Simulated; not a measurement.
# CsPbCl3 (model cell, started as cubic perovskite with Pb in the octahedra): relaxing the cell for a phonon run

Wanted: the relaxed cell of CsPbCl3 (model cell, started as cubic perovskite with Pb in the octahedra).

Program: an electronic-structure code. Level of theory: DFT PBEsol, scalar-relativistic, plane waves, PAW; PAW set soft_1. Results are calculated unless marked as measured.

## (1) Starting point

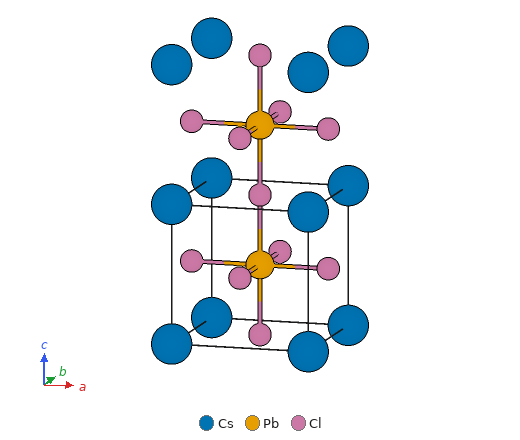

Start, viewed slightly off an axis; caesium blue, lead orange, chlorine pink. 1×1×2 cells are drawn. Some periodic images of atoms are drawn too.

## (2) A coarse first look

A quick single point on a coarse mesh tells whether the cell has a gap and how far it is from rest, which sets the k mesh and smearing that follow.

input.yaml

```yaml
crystal:
  lattice:
    - [5.88, 0.0, 0.0]
    - [0.0, 5.88, 0.0]
    - [0.0, 0.0, 5.88]
  atoms:
    - { symbol: Cs, position: [0.0, 0.0, 0.0] }
    - { symbol: Pb, position: [0.5, 0.5, 0.5] }
    - { symbol: Cl, position: [0.5, 0.5, 0.0] }
    - { symbol: Cl, position: [0.5, 0.0, 0.5] }
    - { symbol: Cl, position: [0.0, 0.5, 0.5] }
kpoints:
  mp_grid: { grid: [4, 4, 4] }
hamiltonian:
  xc: pbesol
  pseudopotentials: { kind: paw, paw: { folder: soft_1 }, xc_functional: pbe }
scf:
  occupations: { method: gaussian, width: 0.1 }
output:
  forces: true
  stress: true
  eigenvalues: true
```

Run with:

```bash
dft run input.yaml --threads 4 --pin off --max-ram 16384MiB --backend cpu --events-out ev --progress --plain --runs-dir out
```

Numbers of over 12 decimals in the logs are rounded to 6 here.

The program printed:

```text
Engine: dft, aarch64-unknown-linux-gnu
Pseudopotentials: kind: paw
Pseudopotential: Cs, paw, valence charge 9, recommended cutoff 420 eV (normal), soft_1/Cs.paw
Pseudopotential: Pb, paw, valence charge 14, recommended cutoff 420 eV (normal), soft_1/Pb.paw
Pseudopotential: Cl, paw, valence charge 7, recommended cutoff 420 eV (normal), soft_1/Cl.paw
Functional definition: PBEsol
[...]
k-point 0: bands = [... 18 lower, 0.4846, 0.5361, 0.5361, 0.5361, 5.9789, 7.2313, 7.2313, 7.8882, ... 1 higher]
  k-point 1: bands = [... 18 lower, 0.4441, 0.5022, 0.5022, 0.5406, 6.2425, 6.8332, 7.5453, 7.5453, ... 1 higher]
  k-point 2: bands = [... 18 lower, 0.4048, 0.4749, 0.4749, 0.9084, 5.2136, 7.2859, 7.3904, 7.3904, ... 1 higher]
  k-point 9: bands = [... 18 lower, 0.8153, 0.8153, 0.8153, 2.0864, 4.4089, 4.4089, 4.4089, 7.7191, ... 1 higher]
[key lines of the parts left out:]
SCF converged after 8 iterations
Free energy (F): -20532.739922 eV
Fermi energy:    3.245276 eV
P = ⅓ Tr σ = -2.4283 GPa (-24.283 kbar)
```

Elapsed: 1.3 s, on 4 threads of Arm Neoverse V1, shared host; peak memory 0.49 GiB; 4.5 s of CPU time.

This step gave:

```
pressure           : -2.428 GPa
gap on the k-mesh  : 2.322 eV
volume per atom    : 40.66 Å³
direct gap on mesh : 2.322 eV
```

The coarse mesh shows a gap of 2.32 eV and a pressure of -2.4 GPa.

## (3) Relaxation

The cell and atoms are relaxed, since residual forces and stress would shift the frequencies.

Edit input.yaml of step 2 so:

```diff
@@ -17,3 +17,3 @@
 scf:
-  occupations: { method: gaussian, width: 0.1 }
+  occupations: { method: gaussian, width: 0.02 }
 output:
@@ -22 +22,6 @@
   eigenvalues: true
+relax:
+  adjacent_minimum: "off"
+  f_tol: 0.005
+  max_steps: 80
+  cell: { stress_tol: 0.05 }
```

The program printed:

```text
[...]
Crystal: 5 atoms, lattice volume = 203.297 Å³
Basis set: ecut = 420 eV, 3911 PW (Γ), exchange–correlation on 80×80×80 points (8 copies of the dense FFT grid, shifted against one another)
Bands: 27, of which v1, the nominal top of the filled ones, is band 22 counted from 1 (21 counted from 0)
Symmetry: 48 space group operations
[...]
k-points: 10 of 64
[...]
SCF iter   1: F=—  HF=-20533.829615 eV  |F-HF|=—  |Δ(HF+E_count)|=         —  Δρ=2.24e-2  dr2=2.22e0  ethr=3.10e-3  ⟨swp⟩=7.4  Hψ=1383  notcnv=0
[...]
SCF iter   8: F=-20532.739922 eV  HF=-20532.739922 eV  |F-HF|=1.24e-9  |Δ(HF+E_count)|=   2.01e-7  Δρ=1.76e-6  dr2=1.11e-8  ethr=2.27e-10  ⟨swp⟩=13.2  Hψ=1571  notcnv=0
SCF 1 converged in 8 iterations: F = -20532.739922 eV  dr2 = 1.11e-8
[...]
relax step   1: F+E_penalty+E_count = -20532.73992194 eV  Δ(F+E_penalty+E_count) = +0.000e0 eV  max|allowed force component| = 1.098e-27 eV/Å  Δτ_max = 0.0000 Å  P = -2.428 GPa  Ω = 203.297 Å³  (8 SCF iters, dr2 threshold 1.00e-7 eV, accepted)
Crystal: 5 atoms, lattice volume = 190.381 Å³
Basis set: ecut = 420 eV, 3743 PW (Γ), exchange–correlation on 80×80×80 points (8 copies of the dense FFT grid, shifted against one another)
[...]
iter 1 solved again at ethr=2.74e-5 eV; its pass at ethr=3.10e-3 eV (dr2=1.20e-2 eV) is discarded
[...]
SCF iter   6: F=-20532.899072 eV  HF=-20532.899072 eV  |F-HF|=3.24e-8  |Δ(HF+E_count)|=   3.17e-7  Δρ=3.53e-6  dr2=2.78e-8  ethr=1.14e-9  ⟨swp⟩=8.2  Hψ=1390  notcnv=0
SCF 2 converged in 6 iterations: F = -20532.899072 eV  dr2 = 2.78e-8
relax step   2: F+E_penalty+E_count = -20532.89907232 eV  Δ(F+E_penalty+E_count) = -1.592e-1 eV  max|allowed force component| = 4.987e-29 eV/Å  Δτ_max = 0.0000 Å  P = -1.436 GPa  Ω = 190.381 Å³  energy of the carried Pulay correction = +5.255e-4 eV  (6 SCF iters, dr2 threshold 5.00e-7 eV, accepted)
Crystal: 5 atoms, lattice volume = 174.371 Å³
Basis set: ecut = 420 eV, 3407 PW (Γ), exchange–correlation on 80×80×80 points (8 copies of the dense FFT grid, shifted against one another)
[...]
SCF iter   6: F=-20532.952802 eV  HF=-20532.952802 eV  |F-HF|=4.12e-8  |Δ(HF+E_count)|=   3.01e-7  Δρ=4.05e-6  dr2=1.94e-8  ethr=1.14e-9  ⟨swp⟩=9.1  Hψ=1348  notcnv=0
SCF 3 converged in 6 iterations: F = -20532.952802 eV  dr2 = 1.94e-8
[...]
relax step   3: F+E_penalty+E_count = -20532.95280225 eV  Δ(F+E_penalty+E_count) = -5.373e-2 eV  max|allowed force component| = 3.271e-29 eV/Å  Δτ_max = 0.0000 Å  P = +0.546 GPa  Ω = 174.371 Å³  energy of the carried Pulay correction = +1.266e-3 eV  (6 SCF iters, dr2 threshold 5.00e-7 eV, accepted)
[...]
relax step   4: F+E_penalty+E_count = -20532.95859375 eV  Δ(F+E_penalty+E_count) = -5.792e-3 eV  max|allowed force component| = 4.357e-29 eV/Å  Δτ_max = 0.0000 Å  P = -0.068 GPa  Ω = 178.506 Å³  energy of the carried Pulay correction = +1.064e-3 eV  (5 SCF iters, dr2 threshold 5.00e-7 eV, accepted)
[...]
relax step   5: F+E_penalty+E_count = -20532.95871939 eV  Δ(F+E_penalty+E_count) = -1.256e-4 eV  max|allowed force component| = 9.086e-29 eV/Å  Δτ_max = 0.0000 Å  P = -0.003 GPa  Ω = 178.038 Å³  energy of the carried Pulay correction = +1.086e-3 eV  (5 SCF iters, dr2 threshold 1.16e-8 eV, accepted)
[...]
SCF iter   4: F=-20532.957861 eV  HF=-20532.957861 eV  |F-HF|=3.64e-12  |Δ(HF+E_count)|=   2.64e-8  Δρ=2.49e-7  dr2=4.39e-11  ethr=1.00e-12  ⟨swp⟩=5.7  Hψ=1576  notcnv=0
SCF 6 converged in 4 iterations: F = -20532.957861 eV  dr2 = 4.39e-11
relax step   6: F+E_penalty+E_count = -20532.95786079 eV  Δ(F+E_penalty+E_count) = +8.586e-4 eV  max|allowed force component| = 2.902e-29 eV/Å  Δτ_max = 0.0000 Å  P = -0.006 GPa  Ω = 178.038 Å³  stress off target by 5.89e-3 GPa  SCF on the basis re-selected at this cell (its energy is not comparable with the rows above)  (4 SCF iters)
basis re-selected at this cell: Δ(F+E_penalty+E_count) = +8.586e-4 eV, ΔP = -0.003 GPa vs the last step (what re-selecting the basis moved, of the pressure what is left beyond the Pulay correction that the steps carried, after the strain that the cell walked since its last selection, with what the two solves' SCF thresholds leave and, on support functions, any second-order correction that the steps lacked; it is no m [...]
SCF converged after 4 iterations
Free energy (F): -20532.957861 eV
[...]
Internal energy: -20532.957861 eV  (E = F + TS)
E sigma→0 (E₀):  -20532.957861 eV
Fermi energy:    4.813475 eV
[...]
--- Stress (GPa, compression-positive) ---
       -0.005892       0.000000       0.000000
        0.000000      -0.005892       0.000000
        0.000000       0.000000      -0.005892
  P = ⅓ Tr σ = -0.0059 GPa (-0.059 kbar)
--- Band table (eV; the first three rows and the last of 10) ---
  k-point 0: bands = [... 18 lower, 1.3433, 1.4472, 1.4472, 1.4472, 7.1578, 8.1742, 8.1742, 9.0572, ... 1 higher]
  k-point 1: bands = [... 18 lower, 1.2926, 1.3929, 1.3929, 1.5282, 7.6600, 8.4605, 8.5801, 8.6914, ... 1 higher]
  k-point 2: bands = [... 18 lower, 1.2411, 1.3390, 1.3390, 2.2377, 6.8312, 8.5338, 9.0889, 9.1451, ... 1 higher]
  k-point 9: bands = [... 18 lower, 1.7709, 1.7709, 1.7709, 3.8864, 5.7408, 5.7408, 5.7408, 8.9239, ... 1 higher]
--- Relaxed structure (5 steps of the walk, 5 accepted, 1 SCFs on fresh bases) ---
  F+E_penalty+E_count = -20532.95786079 eV   max|allowed force component| = 2.902e-29 eV/Å   (the final SCF, on the basis selected at the relaxed cell)
  cell:  # Å, volume = 178.0383 Å³
    - [5.625629, 0, 0]
    - [0, 5.625629, 0]
    - [0, 0, 5.625629]
  atoms:
    - { symbol: Cs, position: [0, 0, 0] }
    - { symbol: Pb, position: [0.5, 0.5, 0.5] }
    - { symbol: Cl, position: [0.5, 0.5, 0] }
    - { symbol: Cl, position: [0.5, 0, 0.5] }
    - { symbol: Cl, position: [0, 0.5, 0.5] }
```

The job ended after 6.6 s (4 threads; peak memory 0.52 GiB).

Step by step:

| step | energy less that of the first step (eV) | largest force component (eV/Å) | pressure (GPa) | volume (Å³) |
| --- | --- | --- | --- | --- |
| 1 | 0.0000 | 0.0000 | -2.43 | 203.30 |
| 2 | -0.1591 | 0.0000 | -1.44 | 190.38 |
| 3 | -0.2129 | 0.0000 | 0.55 | 174.37 |
| 4 | -0.2187 | 0.0000 | -0.07 | 178.51 |
| 5 | -0.2188 | 0.0000 | 0.00 | 178.04 |
| 6* | -0.2179 | 0.0000 | -0.01 | 178.04 |

Relaxation steps marked * repeat the geometry before them on a plane-wave basis chosen anew for their cell, so energy and pressure can jump there.

The run keeps the 48 symmetry operations that it works with, so distortions that break them were not tested.

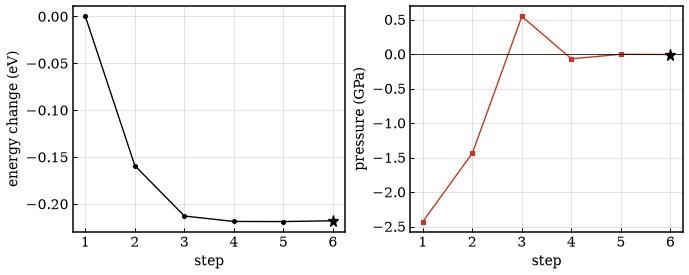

Energy and pressure along the relaxation. Stars mark steps on a basis chosen anew.

```
conventional cell, symmetrised  before  after   change
                         a (Å)   5.880  5.626   -4.3 %
                         b (Å)   5.880  5.626   -4.3 %
                         c (Å)   5.880  5.626   -4.3 %
              volume (Å³/atom)   40.66  35.61  -12.4 %
```

The relaxed structure:

```xyz
5
Lattice="5.6256 0.0000 0.0000 0.0000 5.6256 0.0000 0.0000 0.0000 5.6256" Properties=species:S:1:pos:R:3 pbc="T T T"
Cs    0.0000    0.0000    0.0000
Pb    2.8128    2.8128    2.8128
Cl    2.8128    2.8128    0.0000
Cl    2.8128    0.0000    2.8128
Cl    0.0000    2.8128    2.8128
```

Numbers from this step:

```
pressure           : -0.005892 GPa
gap on the k-mesh  : 1.854 eV
volume per atom    : 35.61 Å³
direct gap on mesh : 1.854 eV
```

In this step the volume went from 40.66 to 35.61 Å³/atom.

## (4) Bringing the structure to rest

The relaxation is repeated from its end on the same settings, as a check that it has come to rest.

Edit input.yaml of step 3 so:

```diff
@@ -2,5 +2,5 @@
   lattice:
-    - [5.88, 0.0, 0.0]
-    - [0.0, 5.88, 0.0]
-    - [0.0, 0.0, 5.88]
+    - [5.6256294216, 0.0, 0.0]
+    - [0.0, 5.6256294216, 0.0]
+    - [0.0, 0.0, 5.6256294216]
   atoms:
@@ -22,2 +22,6 @@
   eigenvalues: true
+  write_density: true
+  write_potential: true
+  elf: true
+  volumetric_format: npy
 relax:
```

The program printed:

```text
[...]
Crystal: 5 atoms, lattice volume = 178.038 Å³
Basis set: ecut = 420 eV, 3431 PW (Γ), exchange–correlation on 80×80×80 points (8 copies of the dense FFT grid, shifted against one another)
Bands: 27, of which v1, the nominal top of the filled ones, is band 22 counted from 1 (21 counted from 0)
Symmetry: 48 space group operations
[...]
k-points: 10 of 64
[...]
--- Relaxed structure (1 steps of the walk, 1 accepted, 1 SCFs on fresh bases) ---
[...]
cell:  # Å, volume = 178.0383 Å³
    - [5.6256294216, 0.0, 0.0]
    - [0.0, 5.6256294216, 0.0]
    - [0.0, 0.0, 5.6256294216]
  atoms:
    - { symbol: Cs, position: [0.0, 0.0, 0.0] }
    - { symbol: Pb, position: [0.5, 0.5, 0.5] }
    - { symbol: Cl, position: [0.5, 0.5, 0.0] }
    - { symbol: Cl, position: [0.5, 0.0, 0.5] }
    - { symbol: Cl, position: [0.0, 0.5, 0.5] }
[key lines of the parts left out:]
SCF converged after 4 iterations
Free energy (F): -20532.957861 eV
Fermi energy:    4.813475 eV
P = ⅓ Tr σ = -0.0059 GPa (-0.059 kbar)
```

Wall time 2.5 s (4 threads); peak memory 0.48 GiB.

Little changed from the start: no atom moved by 0.005 Å and no cell edge by 0.1 %.

Numbers from this step:

| Property | Result |
| --- | --- |
| pressure | -0.005891 GPa |

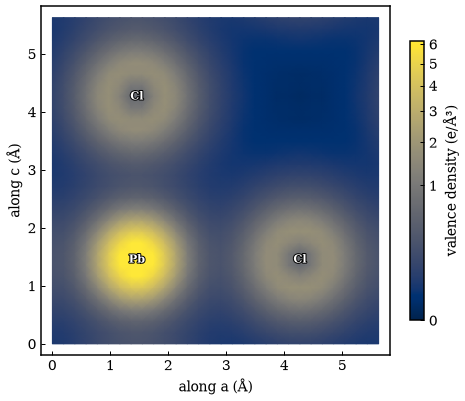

Valence density in the ac plane at fractional y = 0.500, with atoms of Pb and Cl within 0.2 Å of it. It is the smooth field of the valence electrons, not physical close to the nuclei. The map starts off the cell's origin, so that atoms lie inside it. The colour scale is stretched toward low values.

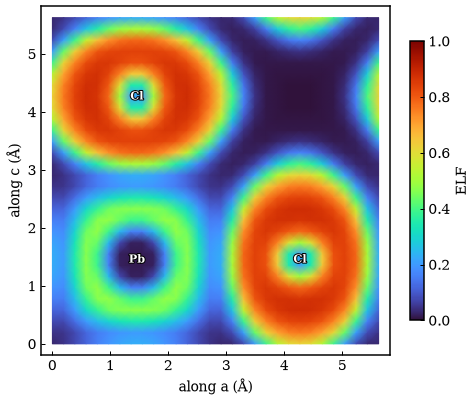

ELF in the ac plane at fractional y = 0.500, with atoms of Pb and Cl within 0.2 Å of it. It is the smooth field of the valence electrons, not physical close to the nuclei. The map starts off the cell's origin, so that atoms lie inside it.

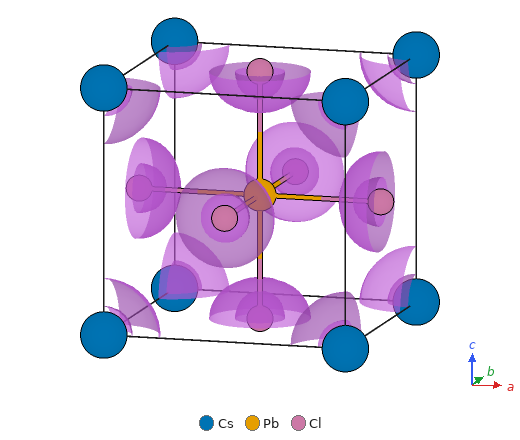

Surface of ELF = 0.82.

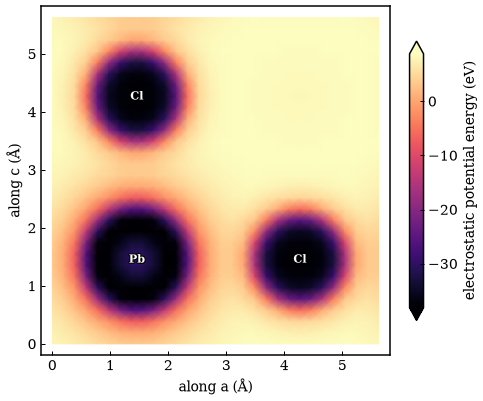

Electrostatic potential energy in the ac plane at fractional y = 0.500, with atoms of Pb and Cl within 0.2 Å of it. With pseudopotentials it is smooth inside the atoms' cores, unlike the true potential. The map starts off the cell's origin, so that atoms lie inside it.

In this step the volume went from 35.61 to 35.61 Å³/atom.

## (5) Tight relaxation, k-mesh 4×4×4

Phonons need a cell at rest on their own settings, so the relaxation is repeated with tight tolerances on forces and stress on the k mesh and occupations of the first response run.

Edit input.yaml of step 4 so:

```diff
@@ -17,3 +17,3 @@
 scf:
-  occupations: { method: gaussian, width: 0.02 }
+  occupations: { method: fixed }
 output:
@@ -28,4 +28,4 @@
   adjacent_minimum: "off"
-  f_tol: 0.005
-  max_steps: 80
-  cell: { stress_tol: 0.05 }
+  f_tol: 0.001
+  max_steps: 60
+  cell: { stress_tol: 0.01 }
```

The program printed:

```text
[...]
Crystal: 5 atoms, lattice volume = 178.038 Å³
Basis set: ecut = 420 eV, 3431 PW (Γ), exchange–correlation on 80×80×80 points (8 copies of the dense FFT grid, shifted against one another)
Bands: 27, of which v1, the nominal top of the filled ones, is band 22 counted from 1 (21 counted from 0)
Symmetry: 48 space group operations
[...]
k-points: 10 of 64
[...]
--- Relaxed structure (1 steps of the walk, 1 accepted, 1 SCFs on fresh bases) ---
[...]
cell:  # Å, volume = 178.0383 Å³
    - [5.6256294216, 0.0, 0.0]
    - [0.0, 5.6256294216, 0.0]
    - [0.0, 0.0, 5.6256294216]
  atoms:
    - { symbol: Cs, position: [0.0, 0.0, 0.0] }
    - { symbol: Pb, position: [0.5, 0.5, 0.5] }
    - { symbol: Cl, position: [0.5, 0.5, 0.0] }
    - { symbol: Cl, position: [0.5, 0.0, 0.5] }
    - { symbol: Cl, position: [0.0, 0.5, 0.5] }
[key lines of the parts left out:]
SCF converged after 6 iterations
Free energy (F): -20532.957861 eV
Fermi energy:    3.886404 eV
P = ⅓ Tr σ = -0.0059 GPa (-0.059 kbar)
```

Run time: 2.6 s. Hardware: 4 threads; peak memory 0.49 GiB.

Little changed from the start: no atom moved by 0.005 Å and no cell edge by 0.1 %.

(Part 1 of 2 ends here.)

[Logs are printed without paths, hosts, clocks, repeated set-up lines and the standing remarks that a program may print on its own settings, such as how far it seeks lower states.]

[Hosts, paths, dates, database ids (printed as entryN), source tags and the programs' standing remarks are cut or masked in the printed files.]
